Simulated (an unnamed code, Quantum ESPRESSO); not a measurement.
# Ti2NO2 MXene, 1 layer against a metal electrode, part 2 of 5

Aim: potential against charge for Ti2NO2 MXene, 1 layer facing a metal electrode, and the capacitance that follows.

Quantum ESPRESSO 7.5; plane-wave DFT, PBEsol, GBRV ultrasoft pseudopotentials; geometry by the unnamed code with PAW datasets.

So far: The starting structure; Relaxation with the unnamed code.

**3. SCF with pw.x: charge -0.0238 e**

ESM with bc3 puts vacuum below and a metal electrode at the cell's upper end, z = c/2, which holds the counter charge and sets the zero of potential. tot_charge counts missing electrons, so a negative value adds electrons. The energies and forces that the log prints for charged cells are not used here.

Level of this step: plane-wave DFT, PBEsol, GBRV ultrasoft pseudopotentials (Quantum ESPRESSO 7.5).

Input file q0.in:

```
&control
  prefix = 'q0'
  outdir = './out'
  pseudo_dir = './pseudo'
  calculation = 'scf'
  tprnfor = .true.
/
&system
  ibrav = 0
  nat = 5
  ntyp = 3
  ecutwfc = 40
  ecutrho = 200
  occupations = 'smearing'
  smearing = 'fd'
  degauss = 0.004
  assume_isolated = 'esm'
  esm_bc = 'bc3'
  tot_charge = -0.0238
/
&electrons
  conv_thr = 1e-08
  mixing_beta = 0.4
  electron_maxstep = 120
  mixing_mode = 'local-TF'
/
ATOMIC_SPECIES
  O   15.9990  o_pbesol_v1.2.uspp.F.UPF
  Ti  47.8670  ti_pbesol_v1.4.uspp.F.UPF
  N   14.0070  n_pbesol_v1.2.uspp.F.UPF
CELL_PARAMETERS angstrom
  2.99864693016777 -0.00000000000000 -0.00000000000000
  -1.49932346508388 2.59690441850551 0.00000000000000
  -0.00000000000000 -0.00000000000000 20.71584133400000
ATOMIC_POSITIONS crystal
  O   0.333333333333 0.666666666667 -0.058290094374
  Ti  0.666666666667 0.333333333333 -0.012860535164
  N   0.000000000000 -0.000000000000 0.048272234831
  Ti  0.333333333333 0.666666666667 0.109404998701
  O   0.666666666667 0.333333333333 0.154834568130
K_POINTS automatic
  24 24 1 0 0 0
```

The run is started by

```console
$ OMP_NUM_THREADS=1 mpirun -n 4 pw.x -nk 4 -in q0.in > q0.out
```

Log:

```text
Program PWSCF v.7.5 starts
[citation notice left out]

     Parallel version (MPI & OpenMP), running on       4 processor cores
     Number of MPI processes:                 4
     Threads/MPI process:                     1

     MPI processes distributed on     1 nodes
[...]
Current dimensions of program PWSCF are:
     Max number of different atomic species (ntypx) = 10
     Max number of k-points (npk) =  40000
     Max angular momentum in pseudopotentials (lmaxx) =  4
     Message from routine setup:
     using ibrav=0 with symmetry is DISCOURAGED, use correct ibrav instead

     K-points division:     npool     =       4
     Subspace diagonalization in iterative solution of the eigenvalue problem:
     a serial algorithm will be used

     G-vector sticks info
     --------------------
     sticks:   dense  smooth     PW     G-vecs:    dense   smooth      PW
     Sum         439     361    109                51987    37333    6473

     Using Slab Decomposition

     bravais-lattice index     =            0
     lattice parameter (alat)  =       5.6666  a.u.
     unit-cell volume          =    1088.6304 (a.u.)^3
     number of atoms/cell      =            5
     number of atomic types    =            3
     number of electrons       =        41.02
     number of Kohn-Sham states=           25
     kinetic-energy cutoff     =      40.0000  Ry
     charge density cutoff     =     200.0000  Ry
     scf convergence threshold =      1.0E-08
     mixing beta               =       0.4000
     number of iterations used =            8  local-TF  mixing
     Exchange-correlation= SLA  PW   PSX  PSC
                           (   1   4  10   8   0   0   0)

     Effective Screening Medium Method
     =================================
     Boundary Conditions: Vacuum-Slab-Metal
     total charge in unit cell        =  -0.0238
     grid points for fit at edges     =        4

     celldm(1)=   5.666621  celldm(2)=   0.000000  celldm(3)=   0.000000
     celldm(4)=   0.000000  celldm(5)=   0.000000  celldm(6)=   0.000000

     crystal axes: (cart. coord. in units of alat)
               a(1) = (   1.000000  -0.000000  -0.000000 )
               a(2) = (  -0.500000   0.866025   0.000000 )
               a(3) = (  -0.000000  -0.000000   6.908396 )

     reciprocal axes: (cart. coord. in units 2 pi/alat)
               b(1) = (  1.000000  0.577350  0.000000 )
               b(2) = (  0.000000  1.154701  0.000000 )
               b(3) = (  0.000000  0.000000  0.144751 )

     PseudoPot. # 1 for O  read from file:
     ./pseudo/o_pbesol_v1.2.uspp.F.UPF
     Pseudo is Ultrasoft + core correction, Zval =  6.0
     Generated by new atomic code, or converted to UPF format
     Using radial grid of  737 points,  5 beta functions with:
                l(1) =   0
                l(2) =   0
                l(3) =   1
                l(4) =   1
                l(5) =   2
     Q(r) pseudized with  8 coefficients,  rinner =    0.900   0.900   0.900
                                                       0.900   0.900

     PseudoPot. # 2 for Ti read from file:
     ./pseudo/ti_pbesol_v1.4.uspp.F.UPF
     Pseudo is Ultrasoft + core correction, Zval = 12.0
     Generated by new atomic code, or converted to UPF format
     Using radial grid of  851 points,  6 beta functions with:
                l(1) =   0
                l(2) =   0
                l(3) =   1
                l(4) =   1
                l(5) =   2
                l(6) =   2
     Q(r) pseudized with  6 coefficients,  rinner =    1.000   1.000   1.000
                                                       1.000   1.000

     PseudoPot. # 3 for N  read from file:
     ./pseudo/n_pbesol_v1.2.uspp.F.UPF
     Pseudo is Ultrasoft + core correction, Zval =  5.0
     Generated by new atomic code, or converted to UPF format
     Using radial grid of  729 points,  4 beta functions with:
                l(1) =   0
                l(2) =   0
                l(3) =   1
                l(4) =   1
     Q(r) pseudized with  8 coefficients,  rinner =    0.900   0.900   0.900

     atomic species   valence    mass     pseudopotential
     O                 6.00    15.99900     O ( 1.00)
     Ti               12.00    47.86700     Ti( 1.00)
     N                 5.00    14.00700     N ( 1.00)

      6 Sym. Ops. (no inversion) found

   Cartesian axes

     site n.     atom                  positions (alat units)
         1        O      tau(   1) = (  -0.0000000   0.5773503  -0.4026911  )
         2        Ti     tau(   2) = (   0.5000000   0.2886751  -0.0888457  )
         3        N      tau(   3) = (   0.0000000  -0.0000000   0.3334837  )
         4        Ti     tau(   4) = (  -0.0000000   0.5773503   0.7558131  )
         5        O      tau(   5) = (   0.5000000   0.2886751   1.0696586  )

     number of k points=    61  Fermi-Dirac smearing, width (Ry)=  0.0040
                       cart. coord. in units 2pi/alat
        k(    1) = (   0.0000000   0.0000000   0.0000000), wk =   0.0034722
        k(    2) = (   0.0000000   0.0481125   0.0000000), wk =   0.0208333
        k(    3) = (   0.0000000   0.0962250   0.0000000), wk =   0.0208333
        k(    4) = (   0.0000000   0.1443376   0.0000000), wk =   0.0208333
        k(    5) = (   0.0000000   0.1924501   0.0000000), wk =   0.0208333
        k(    6) = (   0.0000000   0.2405626   0.0000000), wk =   0.0208333
        k(    7) = (   0.0000000   0.2886751   0.0000000), wk =   0.0208333
        k(    8) = (   0.0000000   0.3367877   0.0000000), wk =   0.0208333
        k(    9) = (   0.0000000   0.3849002   0.0000000), wk =   0.0208333
        k(   10) = (   0.0000000   0.4330127   0.0000000), wk =   0.0208333
[...]
k(   61) = (   0.3333333   0.5773503   0.0000000), wk =   0.0069444

     Dense  grid:    51987 G-vectors     FFT dimensions: (  25,  25, 180)

     Smooth grid:    37333 G-vectors     FFT dimensions: (  24,  24, 160)

     Check: negative core charge=   -0.000003

     Initial potential from superposition of free atoms

     starting charge      38.9999, renormalised to      41.0238

     negative rho (up, down):  3.731E-03 0.000E+00
     Starting wfcs are   32 randomized atomic wfcs

     Self-consistent Calculation

     iteration #  1     ecut=    40.00 Ry     beta= 0.40
     Davidson diagonalization with overlap
[...]
total energy              =    -323.47510950 Ry
     estimated scf accuracy    <       0.03268183 Ry

     iteration #  8     ecut=    40.00 Ry     beta= 0.40
[...]
negative rho (up, down):  2.335E-04 0.000E+00

[...]
total energy              =    -323.47610196 Ry
     estimated scf accuracy    <       0.01481391 Ry

     iteration #  9     ecut=    40.00 Ry     beta= 0.40
[...]
c_bands:  1 eigenvalues not converged
     c_bands:  1 eigenvalues not converged
     c_bands:  1 eigenvalues not converged
[...]
negative rho (up, down):  2.568E-04 0.000E+00

[...]
total energy              =    -323.47490987 Ry
     estimated scf accuracy    <       0.01291102 Ry

     iteration # 10     ecut=    40.00 Ry     beta= 0.40
[...]
negative rho (up, down):  3.825E-04 0.000E+00

[...]
total energy              =    -323.47789505 Ry
     estimated scf accuracy    <       0.00256243 Ry

     iteration # 11     ecut=    40.00 Ry     beta= 0.40
[...]
c_bands:  1 eigenvalues not converged
     c_bands:  1 eigenvalues not converged
[...]
negative rho (up, down):  3.969E-04 0.000E+00

[...]
total energy              =    -323.48263543 Ry
     estimated scf accuracy    <       0.05833784 Ry

     iteration # 12     ecut=    40.00 Ry     beta= 0.40
[...]
c_bands:  1 eigenvalues not converged
     c_bands:  1 eigenvalues not converged
[...]
negative rho (up, down):  4.882E-04 0.000E+00

[...]
total energy              =    -323.47343962 Ry
     estimated scf accuracy    <       0.03722833 Ry

     iteration # 13     ecut=    40.00 Ry     beta= 0.40
[...]
c_bands:  2 eigenvalues not converged
[...]
negative rho (up, down):  9.811E-04 0.000E+00

[...]
total energy              =    -323.47875430 Ry
     estimated scf accuracy    <       0.00236310 Ry

     iteration # 14     ecut=    40.00 Ry     beta= 0.40
[...]
negative rho (up, down):  2.791E-03 0.000E+00

[...]
total energy              =    -323.47636558 Ry
     estimated scf accuracy    <       0.00740943 Ry

[...]
iteration # 31     ecut=    40.00 Ry     beta= 0.40
[...]
negative rho (up, down):  3.482E-03 0.000E+00

[...]
total energy              =    -323.47693372 Ry
     estimated scf accuracy    <       0.00001084 Ry

     iteration # 32     ecut=    40.00 Ry     beta= 0.40
[...]
negative rho (up, down):  3.489E-03 0.000E+00

[...]
total energy              =    -323.47693589 Ry
     estimated scf accuracy    <       0.00000178 Ry

     iteration # 33     ecut=    40.00 Ry     beta= 0.40
[...]
c_bands:  1 eigenvalues not converged
[...]
negative rho (up, down):  3.524E-03 0.000E+00

[...]
total energy              =    -323.47693919 Ry
     estimated scf accuracy    <       0.00000080 Ry

     iteration # 34     ecut=    40.00 Ry     beta= 0.40
[...]
negative rho (up, down):  3.609E-03 0.000E+00

[...]
total energy              =    -323.47688715 Ry
     estimated scf accuracy    <       0.00000043 Ry

     iteration # 35     ecut=    40.00 Ry     beta= 0.40
[...]
negative rho (up, down):  3.640E-03 0.000E+00

[...]
total energy              =    -323.47684392 Ry
     estimated scf accuracy    <       0.00000036 Ry

     iteration # 36     ecut=    40.00 Ry     beta= 0.40
[...]
negative rho (up, down):  3.658E-03 0.000E+00

[...]
total energy              =    -323.47685205 Ry
     estimated scf accuracy    <       0.00000008 Ry

     iteration # 37     ecut=    40.00 Ry     beta= 0.40
[...]
negative rho (up, down):  3.660E-03 0.000E+00

[...]
total energy              =    -323.47684442 Ry
     estimated scf accuracy    <       0.00000007 Ry

     iteration # 38     ecut=    40.00 Ry     beta= 0.40
[...]
negative rho (up, down):  3.670E-03 0.000E+00

[...]
End of self-consistent calculation

          k = 0.0000 0.0000 0.0000 (  4651 PWs)   bands (ev):

   -60.1256 -60.0881 -36.6362 -36.3697 -36.2726 -36.2726 -36.2512 -36.2512
   -21.3982 -21.1780 -17.5815  -9.0449  -7.9018  -7.9018  -7.2179  -7.1296
    -7.1296  -4.9317  -4.4025  -4.4025  -2.1420  -2.1420  -1.3850  -1.1981
    -1.1981

          k = 0.0000 0.0481 0.0000 (  4659 PWs)   bands (ev):

   -60.1242 -60.0871 -36.6331 -36.3716 -36.2795 -36.2750 -36.2607 -36.2525
   -21.3824 -21.1685 -17.5815  -9.0273  -7.9283  -7.8858  -7.1920  -7.1637
    -7.1207  -4.8806  -4.5449  -4.4705  -2.0985  -2.0690  -1.4794  -1.1962
    -1.0830

          k = 0.0000 0.0962 0.0000 (  4654 PWs)   bands (ev):

   -60.1204 -60.0841 -36.6242 -36.3802 -36.2980 -36.2870 -36.2821 -36.2566
   -21.3370 -21.1409 -17.5804  -8.9778  -7.9874  -7.8391  -7.3304  -7.0952
    -7.0407  -4.9312  -4.7499  -4.6456  -2.0517  -1.8848  -1.5443  -1.1819
    -0.9149

          k = 0.0000 0.1443 0.0000 (  4642 PWs)   bands (ev):

   -60.1142 -60.0793 -36.6101 -36.4041 -36.3356 -36.3100 -36.2929 -36.2633
   -21.2674 -21.0978 -17.5741  -8.9066  -8.0487  -7.7662  -7.4943  -7.0570
    -6.8743  -5.4246  -4.8725  -4.6563  -2.1075  -1.6674  -1.4639  -1.1258
    -0.7574

          k = 0.0000 0.1925 0.0000 (  4666 PWs)   bands (ev):

   -60.1061 -60.0731 -36.5918 -36.4492 -36.3910 -36.3183 -36.3067 -36.2724
   -21.1819 -21.0431 -17.5572  -8.8328  -8.0961  -7.6751  -7.6253  -7.0115
    -6.7061  -5.9554  -5.1058  -4.6511  -2.2017  -1.4966  -1.3126  -0.9869
    -0.6259

          k = 0.0000 0.2406 0.0000 (  4678 PWs)   bands (ev):

   -60.0966 -60.0659 -36.5725 -36.5085 -36.4534 -36.3223 -36.3196 -36.2834
   -21.0905 -20.9814 -17.5236  -8.7809  -8.1251  -7.6936  -7.5769  -6.9652
    -6.7036  -6.3031  -5.3151  -4.7696  -2.2769  -1.3832  -1.1652  -0.7809
    -0.5279

[...]
the Fermi energy is    -2.1609 ev

!    total energy              =    -323.47683957 Ry
     estimated scf accuracy    <          9.5E-09 Ry
     smearing contrib. (-TS)   =      -0.00246691 Ry
     internal energy E=F+TS    =    -323.47437266 Ry

     The total energy is F=E-TS. E is the sum of the following terms:
     one-electron contribution =  -24321.30454685 Ry
     hartree contribution      =   12158.61134525 Ry
     xc contribution           =     -55.53332546 Ry
     ewald contribution        =   11894.75215441 Ry

     convergence has been achieved in  38 iterations

     negative rho (up, down):  3.670E-03 0.000E+00

     Forces acting on atoms (cartesian axes, Ry/au):

     atom    1 type  1   force =     0.00000000    0.00000000    0.01184429
     atom    2 type  2   force =     0.00000000   -0.00000000    0.00448496
     atom    3 type  3   force =     0.00000000    0.00000000    0.00085022
     atom    4 type  2   force =     0.00000000    0.00000000   -0.01213999
     atom    5 type  1   force =    -0.00000000    0.00000000   -0.00458090

     Total force =     0.018152     Total SCF correction =     0.000193

[...]
=------------------------------------------------------------------------------=
   JOB DONE.
=------------------------------------------------------------------------------=
[...]
```

Hardware: 4 MPI ranks of Arm Neoverse V1, shared host.

Numbers from this step:

- Fermi energy: -2.161 eV
- vacuum line at the lower end of the cell, over the Fermi level: 5.816 eV
- slope of the potential above: -0.5542 eV/Å
- vacuum line at the upper end of the cell, over the Fermi level: 2.160 eV

The potential energy, planar mean oscillates, so the rows of the table below give means over windows of 2 Å about each position, cut where the curve ends. Its maxima inside the range that stand out by 2 % of the span (Å: eV): 0.6: -6.98, 1.5: -6.88, 4.6: 5.16. Its minima: -0.2: -19.9, 1.0: -11.3, 2.3: -20.0.

Electrostatic potential energy of an electron; zero at the Fermi level. Table of potential energy, planar mean by z; means over each step:

```csv
z (Å),"potential energy, planar mean (eV)"
-10,5.82
-8,5.82
-6,5.82
-4,5.81
-2,0.758
0,-13.3
2,-13.3
4,0.486
6,4.56
8,3.47
10,2.57
```

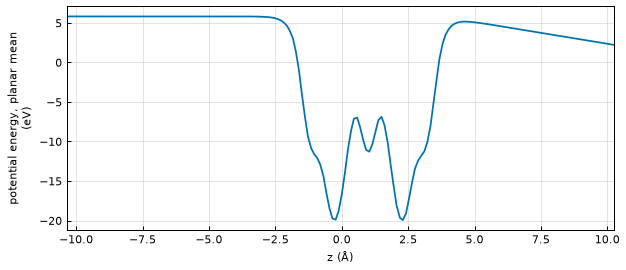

Potential energy, planar mean, plotted against z.

The run needed 38 iterations to bring the estimated error under 1e-08 Ry.

Inside the slab this potential holds the local part of the pseudopotentials, which can be repulsive at the nuclei; only its value in the vacuum has a meaning of its own.

Gauss's law asks for a slope of 180.95 q/A = -0.553 eV/Å in the gap; the run gives -0.554.

**4. Ground state: charge -0.0119 e**

The charge is stepped; where the run before has converged, its density is the start.

q1.in is the input of step 3 with these lines changed:

```diff
@@ -1,3 +1,3 @@
 &control
-  prefix = 'q0'
+  prefix = 'q1'
   outdir = './out'
@@ -18,3 +18,3 @@
   esm_bc = 'bc3'
-  tot_charge = -0.0238
+  tot_charge = -0.0119
 /
@@ -25,2 +25,3 @@
   mixing_mode = 'local-TF'
+  startingpot = 'file'
 /
```

The run is started by

```console
$ cp -r out/q0.save out/q1.save
$ OMP_NUM_THREADS=1 mpirun -n 4 pw.x -nk 4 -in q1.in > q1.out
```

Log:

```text
[banner, memory and clock lines left out]
Program PWSCF v.7.5 starts
[...]
Message from routine setup:
[...]
number of electrons       =        41.01
     number of Kohn-Sham states=           25
     kinetic-energy cutoff     =      40.0000  Ry
     charge density cutoff     =     200.0000  Ry
[...]
number of k points=    61  Fermi-Dirac smearing, width (Ry)=  0.0040
[...]
Dense  grid:    51987 G-vectors     FFT dimensions: (  25,  25, 180)
[...]
The initial density is read from file :
[...]
negative rho (up, down):  3.669E-03 0.000E+00
     Starting wfcs are   32 randomized atomic wfcs
[...]
negative rho (up, down):  3.535E-03 0.000E+00
[...]
estimated scf accuracy    <       0.05377204 Ry
[...]
negative rho (up, down):  3.376E-03 0.000E+00
[...]
estimated scf accuracy    <       0.01169231 Ry
[...]
negative rho (up, down):  3.171E-03 0.000E+00
[...]
estimated scf accuracy    <       0.00257220 Ry
[...]
negative rho (up, down):  3.214E-03 0.000E+00
[...]
estimated scf accuracy    <       0.00102705 Ry
[...]
negative rho (up, down):  3.228E-03 0.000E+00
[...]
estimated scf accuracy    <       0.00033151 Ry
[...]
negative rho (up, down):  3.159E-03 0.000E+00
[...]
estimated scf accuracy    <       0.00199397 Ry
[...]
negative rho (up, down):  3.183E-03 0.000E+00
[...]
estimated scf accuracy    <       0.00007334 Ry
[...]
negative rho (up, down):  3.197E-03 0.000E+00
[...]
estimated scf accuracy    <       0.00009867 Ry
[...]
negative rho (up, down):  3.251E-03 0.000E+00
[...]
estimated scf accuracy    <       0.00005335 Ry
[...]
negative rho (up, down):  3.377E-03 0.000E+00
[...]
estimated scf accuracy    <       0.00001165 Ry
[...]
negative rho (up, down):  3.380E-03 0.000E+00
[...]
estimated scf accuracy    <       0.00009670 Ry
[...]
negative rho (up, down):  3.385E-03 0.000E+00
[...]
estimated scf accuracy    <       0.00010063 Ry
[...]
negative rho (up, down):  3.434E-03 0.000E+00
[...]
estimated scf accuracy    <       0.00005240 Ry
[...]
negative rho (up, down):  3.440E-03 0.000E+00
[...]
estimated scf accuracy    <       0.00000547 Ry
[...]
negative rho (up, down):  3.550E-03 0.000E+00
[...]
estimated scf accuracy    <       0.00000600 Ry
[...]
negative rho (up, down):  3.591E-03 0.000E+00
[...]
estimated scf accuracy    <       0.00000116 Ry
[...]
negative rho (up, down):  3.578E-03 0.000E+00
[...]
estimated scf accuracy    <       0.00000057 Ry
[...]
negative rho (up, down):  3.590E-03 0.000E+00
[...]
estimated scf accuracy    <       0.00000051 Ry
[...]
negative rho (up, down):  3.610E-03 0.000E+00
[...]
estimated scf accuracy    <       0.00000133 Ry
[...]
negative rho (up, down):  3.664E-03 0.000E+00
[...]
estimated scf accuracy    <       0.00000015 Ry
[...]
negative rho (up, down):  3.678E-03 0.000E+00
[...]
estimated scf accuracy    <       0.00000144 Ry
[...]
negative rho (up, down):  3.693E-03 0.000E+00
[...]
estimated scf accuracy    <       0.00000008 Ry
[...]
negative rho (up, down):  3.700E-03 0.000E+00
[...]
estimated scf accuracy    <       0.00000004 Ry
[...]
negative rho (up, down):  3.699E-03 0.000E+00
[...]
the Fermi energy is    -3.9831 ev
!    total energy              =    -323.47415457 Ry
     estimated scf accuracy    <          3.0E-09 Ry
     smearing contrib. (-TS)   =      -0.00248255 Ry
     internal energy E=F+TS    =    -323.47167202 Ry
[...]
one-electron contribution =  -24315.83192012 Ry
     hartree contribution      =   12153.13219991 Ry
     xc contribution           =     -55.52410622 Ry
     ewald contribution        =   11894.75215441 Ry
     convergence has been achieved in  24 iterations
     negative rho (up, down):  3.699E-03 0.000E+00
[...]
Total force =     0.016827     Total SCF correction =     0.000119
[...]
```

Hardware: 4 MPI ranks.

This step gave:

```
Fermi energy                                                   : -3.983 eV
vacuum line at the lower end of the cell, over the Fermi level : 5.813 eV
slope of the potential above                                   : -0.2771 eV/Å
vacuum line at the upper end of the cell, over the Fermi level : 3.983 eV
```

The electrode's potential over the Fermi level goes from 2.160 to 3.983 eV, the far face's from 5.816 to 5.813 eV.

[end of part 2 of 5]

[Logs are printed without paths, hosts, clocks, repeated set-up lines and the standing remarks that a program may print on its own settings, such as how far it seeks lower states.]

[Hosts, paths, dates, database ids (printed as entryN), source tags and the programs' standing remarks are cut or masked in the printed files.]

[Maps of the electrostatic potential energy from the unnamed code leave out the sawtooth potential of an applied field or a dipole correction, so their vacuum need not be flat; planar profiles and work functions include it.]
